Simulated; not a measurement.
# Calculations on C$_{2}$H$_{9}$NOSi$_{2}$

## 1. Relaxation

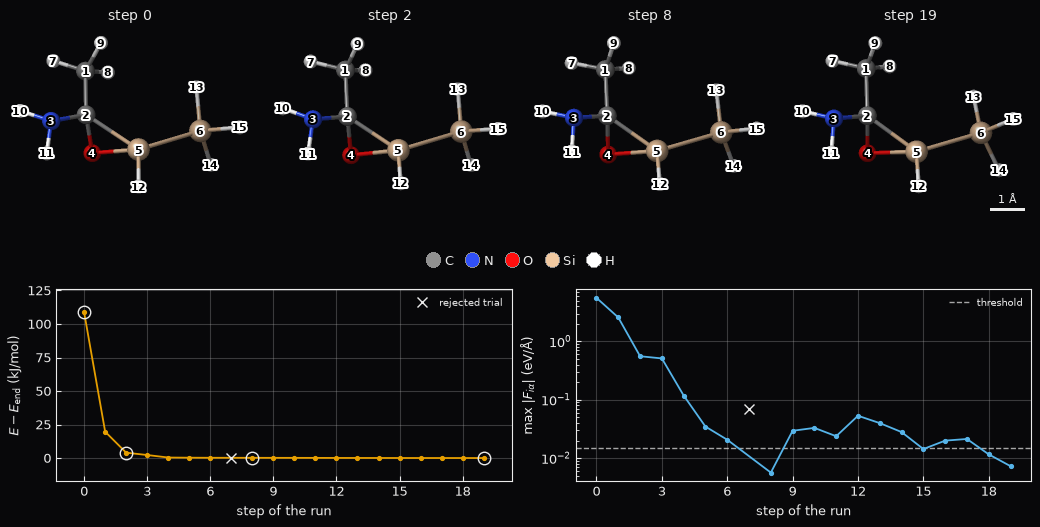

Frames of a relaxation of C2H9NOSi2, marked on the history of the run. The picture is a ball-and-stick view, seen from a free direction.

The run was meant to prepare an end point of a later path (torsion) calculation, from a guessed geometry; whether the relaxed structure still is that end point isn't judged here.

These are results of an electronic-structure code, RKS BHLYP-D4/STO-3G, not measurements.

Input file:
```yaml
crystal:
  periodic: [false, false, false]
  atoms:
    - { symbol: C, position_ang: [0.1515, -0.5938, 1.589] }
    - { symbol: C, position_ang: [0.7477, -0.6451, 0.2314] }
    - { symbol: "N", position_ang: [2.0922, -1.1603, 0.1592] }
    - { symbol: O, position_ang: [-0.008, -1.1338, -0.7987] }
    - { symbol: Si, position_ang: [0.1372, 0.4501, -1.1664] }
    - { symbol: Si, position_ang: [-1.7682, 1.6593, -0.9087] }
    - { symbol: H, position_ang: [0.3263, -1.4554, 2.1618] }
    - { symbol: H, position_ang: [-0.947, -0.422, 1.5212] }
    - { symbol: H, position_ang: [0.512, 0.3159, 2.1831] }
    - { symbol: H, position_ang: [2.1853, -2.0263, 0.7349] }
    - { symbol: H, position_ang: [2.3246, -1.4548, -0.7625] }
    - { symbol: H, position_ang: [0.9752, 0.5592, -2.3721] }
    - { symbol: H, position_ang: [-2.3303, 1.6228, 0.4739] }
    - { symbol: H, position_ang: [-2.8772, 1.1698, -1.7884] }
    - { symbol: H, position_ang: [-1.5433, 3.0636, -1.2285] }
basis:
  gaussian: { orbitals: STO-3G }
hamiltonian:
  xc: { name: BHLYP }
  dispersion: d4
relax:
  f_tol: 0.015
  max_steps: 40
```

Launched with:
```bash
dft run input.yaml --threads 1 --pin off --max-ram 2048MiB --backend cpu --events-out ev --progress --plain --runs-dir out
```

What happens along the run?

After 18 accepted moves (19 points after the start) the energy has fallen by 108.6 kJ/mol. Largest force component: 5.6 eV/Å at the start, 0.0073 eV/Å at the end. The line search rejected the trial step at point 7 of the run, counted from 0. The forces were under the threshold at step 8 (counted from 0), but the run went on from there. The largest move after the best rigid fit is that of H14, 0.43 Å. By element the largest moves are H 0.43 Å, O 0.31 Å, Si 0.23 Å, N 0.14 Å, C 0.09 Å. Some distances before and after: C2–O4 1.368 → 1.475 Å, O4–Si5 1.632 → 1.731 Å, Si6–H14 1.498 → 1.432 Å, Si6–H13 1.493 → 1.431 Å. Among the angles between lasting bonds that change: C2–O4–Si5 76.9° → 68.5°, H8–C1–H9 102.7° → 108.8°, N3–C2–O4 110.5° → 116.1°. From step 0 to 2: O4 moves most (0.22 Å), energy −104.7 kJ/mol. From step 2 to 8: H11 moves most (0.18 Å), energy −3.81 kJ/mol. From step 8 to 19: H13 moves most (0.33 Å), energy −0.16 kJ/mol.

```json
{"step": "0", "E − E(0), kJ/mol": "0.00", "largest force component, eV/Å": "5.5734", "note": ""}
{"step": "1", "E − E(0), kJ/mol": "-88.99", "largest force component, eV/Å": "2.5703", "note": ""}
{"step": "2", "E − E(0), kJ/mol": "-104.65", "largest force component, eV/Å": "0.5567", "note": ""}
{"step": "3", "E − E(0), kJ/mol": "-106.38", "largest force component, eV/Å": "0.5104", "note": ""}
{"step": "4", "E − E(0), kJ/mol": "-108.26", "largest force component, eV/Å": "0.1181", "note": ""}
{"step": "5", "E − E(0), kJ/mol": "-108.38", "largest force component, eV/Å": "0.0347", "note": ""}
{"step": "6", "E − E(0), kJ/mol": "-108.44", "largest force component, eV/Å": "0.0206", "note": ""}
{"step": "7", "E − E(0), kJ/mol": "-108.44", "largest force component, eV/Å": "0.0701", "note": "rejected"}
{"step": "8", "E − E(0), kJ/mol": "-108.47", "largest force component, eV/Å": "0.0056", "note": ""}
{"step": "9", "E − E(0), kJ/mol": "-108.49", "largest force component, eV/Å": "0.0294", "note": ""}
{"step": "10", "E − E(0), kJ/mol": "-108.50", "largest force component, eV/Å": "0.0329", "note": ""}
{"step": "11", "E − E(0), kJ/mol": "-108.52", "largest force component, eV/Å": "0.0237", "note": ""}
{"step": "12", "E − E(0), kJ/mol": "-108.56", "largest force component, eV/Å": "0.0532", "note": ""}
{"step": "13", "E − E(0), kJ/mol": "-108.57", "largest force component, eV/Å": "0.0397", "note": ""}
{"step": "14", "E − E(0), kJ/mol": "-108.59", "largest force component, eV/Å": "0.0279", "note": ""}
{"step": "15", "E − E(0), kJ/mol": "-108.60", "largest force component, eV/Å": "0.0143", "note": ""}
{"step": "16", "E − E(0), kJ/mol": "-108.61", "largest force component, eV/Å": "0.0199", "note": ""}
{"step": "17", "E − E(0), kJ/mol": "-108.62", "largest force component, eV/Å": "0.0213", "note": ""}
{"step": "18", "E − E(0), kJ/mol": "-108.63", "largest force component, eV/Å": "0.0116", "note": ""}
{"step": "19", "E − E(0), kJ/mol": "-108.63", "largest force component, eV/Å": "0.0073", "note": ""}
```

Limits of the set-up: STO-3G is a minimal basis, so the numbers are rough.

## 2. Relaxation

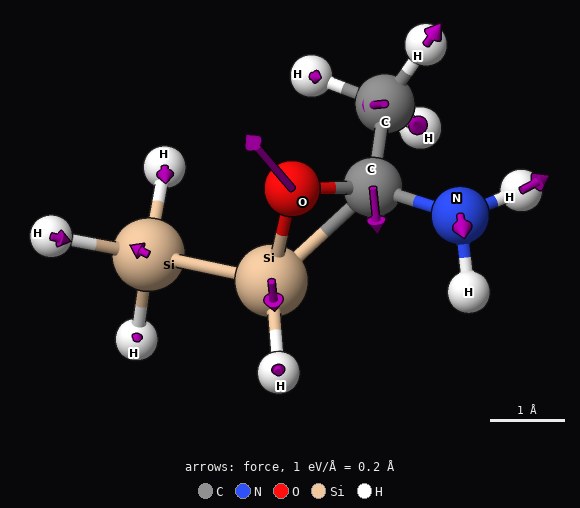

Starting geometry of C₂H₉NOSi₂ with the computed forces as purple arrows. A ball-and-stick model, seen at a tilt.

The run was meant to prepare an end point of a later path (torsion) calculation, from a guessed geometry; whether the relaxed structure still is that end point isn't judged here.

These are results of RKS BHLYP-D4/STO-3G, not measurements. Set-up: no spin polarisation; force threshold 0.015 eV/Å; at most 40 steps.

Is this structure relaxed? If not, where do the atoms go?

Answer. It isn't relaxed: the largest force vector, on the O atom, is 6.90 eV/Å. The final displacements have little in common with the starting forces (cosine between the two patterns 0.10). After 21 accepted moves (24 points after the start) the energy has fallen by 107.7 kJ/mol. The largest force component goes from 5.6 to 0.0097 eV/Å. The line search rejected the trial steps at points 4, 12, 13 of the run, counted from 0. The forces were under the threshold at step 14 (counted from 0), but the run went on from there. An H atom moves most after the best rigid fit: 0.81 Å. Largest moves by element: H 0.81 Å, O 0.19 Å, N 0.16 Å, Si 0.13 Å, C 0.10 Å. Some distances before and after: O–Si 1.632 → 1.733 Å, C–O 1.368 → 1.463 Å, H–Si 1.498 → 1.433 Å, C–C 1.484 → 1.545 Å. Bond angles that change, for instance: C–O–Si 76.9° → 69.2°, N–C–Si 118.3° → 124.6°, C–C–N 115.7° → 109.6°. Among other motions, torsion angles change about C–N by about 45°.

Limits of the set-up: STO-3G is a minimal basis, so the numbers are rough.

## 3. Path

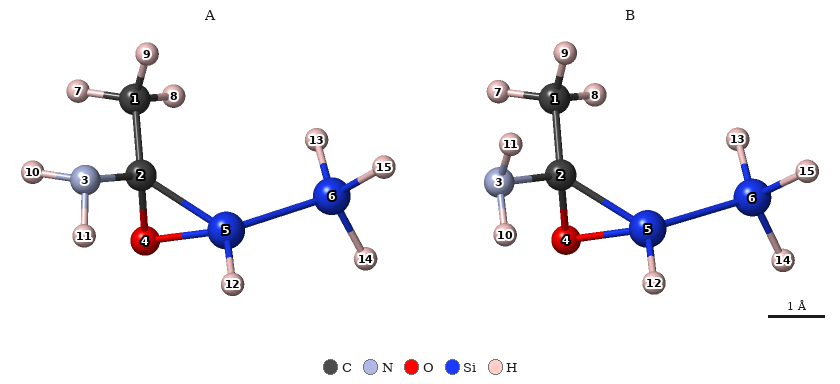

The two relaxed end points of a path for C2H9NOSi2. A ball-and-stick model, seen at a tilt.

Theory: RKS BHLYP-D4/STO-3G.

Input file:
```yaml
crystal:
  periodic: [false, false, false]
  atoms:
    - { symbol: C, position_ang: [0.18054, -0.536445, 1.649318] }
    - { symbol: C, position_ang: [0.697503, -0.635434, 0.200761] }
    - { symbol: "N", position_ang: [2.132233, -1.031398, 0.192041] }
    - { symbol: O, position_ang: [-0.183884, -1.371472, -0.72522] }
    - { symbol: Si, position_ang: [-0.029303, 0.291411, -1.181965] }
    - { symbol: Si, position_ang: [-1.795212, 1.650431, -0.962374] }
    - { symbol: H, position_ang: [0.318506, -1.487297, 2.170842] }
    - { symbol: H, position_ang: [-0.882144, -0.288797, 1.668417] }
    - { symbol: H, position_ang: [0.730709, 0.233479, 2.193995] }
    - { symbol: H, position_ang: [2.191081, -1.947592, 0.695998] }
    - { symbol: H, position_ang: [2.370337, -1.279837, -0.795642] }
    - { symbol: H, position_ang: [0.80589, 0.480796, -2.333432] }
    - { symbol: H, position_ang: [-2.483923, 1.381291, 0.263104] }
    - { symbol: H, position_ang: [-2.709452, 1.473735, -2.05068] }
    - { symbol: H, position_ang: [-1.364881, 3.016329, -0.955963] }
basis:
  gaussian: { orbitals: STO-3G }
hamiltonian:
  xc: { name: BHLYP }
  dispersion: d4
neb:
  order_check: false
  images: 5
  f_tol: 0.05
  max_iterations: 60
  initial_path: idpp
  final_atoms:
    - { symbol: C, position_ang: [0.16871719, -0.56673332, 1.68441623] }
    - { symbol: C, position_ang: [0.62456837, -0.7767066, 0.22309471] }
    - { symbol: "N", position_ang: [1.96467784, -1.43858745, 0.20569504] }
    - { symbol: O, position_ang: [-0.34490239, -1.44780084, -0.64300453] }
    - { symbol: Si, position_ang: [-0.07824509, 0.18300946, -1.16654964] }
    - { symbol: Si, position_ang: [-1.75846827, 1.6512103, -0.98747745] }
    - { symbol: H, position_ang: [0.21644084, -1.51182284, 2.2296232] }
    - { symbol: H, position_ang: [-0.85611228, -0.19307775, 1.72121642] }
    - { symbol: H, position_ang: [0.81776847, 0.15328641, 2.18850518] }
    - { symbol: H, position_ang: [2.23239942, -1.56790991, -0.79707619] }
    - { symbol: H, position_ang: [2.65279237, -0.73689626, 0.56512052] }
    - { symbol: H, position_ang: [0.72714659, 0.24648602, -2.35289956] }
    - { symbol: H, position_ang: [-2.39814381, 1.52552054, 0.28700347] }
    - { symbol: H, position_ang: [-2.73572577, 1.44294451, -2.01423927] }
    - { symbol: H, position_ang: [-1.25491349, 2.98627772, -1.11422813] }
```

Run as
```bash
dft run input.yaml --threads 1 --pin off --max-ram 2048MiB --backend cpu --events-out ev --progress --plain --runs-dir out
```

Predict the minimum-energy path and its barrier.

Answer. Forward barrier 16.4 kJ/mol, backward barrier 3.4 kJ/mol, with image 4 at the top; the reaction energy is +12.9 kJ/mol. The motion is a rotation about the C2–N3 bond by about 125°. No bond forms or breaks between the ends. Among the angles between lasting bonds that change up to the highest image: N3–C2–O4 116.1° → 112.7°, N3–C2–Si5 121.1° → 123.7°. The band converged in 5 iterations, with a climbing image at the top. At the top, the vibrational analysis gives one imaginary mode (207i cm⁻¹), as a transition state must have.

Energies of the converged images:

| image | path (Å) | E (kJ/mol) |
| --- | --- | --- |
| 0 | 0.00 | 0.0 |
| 1 | 0.43 | 2.5 |
| 2 | 0.85 | 8.8 |
| 3 | 1.28 | 14.5 |
| 4 | 1.71 | 16.4 |
| 5 | 2.23 | 14.5 |
| 6 | 2.75 | 12.9 |

The geometry at the top of the path:

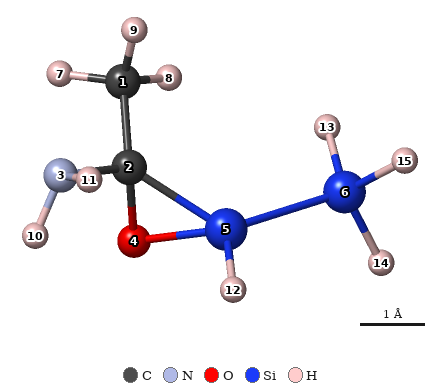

Limits of the set-up: STO-3G is a minimal basis, so the numbers are rough.

Cost: 70 s on 1 thread of Intel(R) Xeon(R) 6975P-C (Granite Rapids), with other jobs on the host, peak memory 0.17 GiB.
